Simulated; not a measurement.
# Bands of 1T-HfO₂ bilayer along high-symmetry lines

1T-HfO₂ bilayer, a = 3.241 Å in the plane. The bands below were taken from a PBE calculation by the program (a plane-wave cutoff of 420 eV and 18 × 18 × 1 k-points). Zero is the top of the valence band.

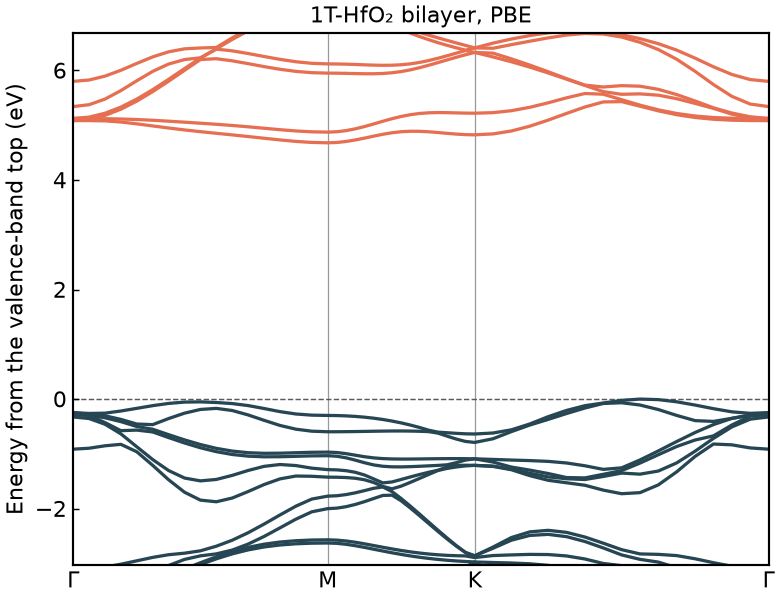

On the lines shown, the highest filled state is between Γ and K (about 44 % of the way from Γ), the lowest empty one at M. That makes an indirect gap of 4.68 eV. Vertical transitions start at 4.90 eV, between M and Γ (about 38 % of the way from M). PBE as a rule gives too small a gap, so the measured one is probably larger. Spin–orbit coupling is left out.

```
point  highest filled (eV)  lowest empty (eV)  difference (eV)
    Γ                −0.25               5.08             5.33
    M                −0.30               4.68             4.98
    K                −0.64               4.82             5.46
```

The run (SCF, bands and DOS, PBE-D3(BJ), HfO2, 6 atoms, k-mesh 18×18×1, cutoff 420 eV) took 97 s on 2 threads of Arm Neoverse N1, shared host.
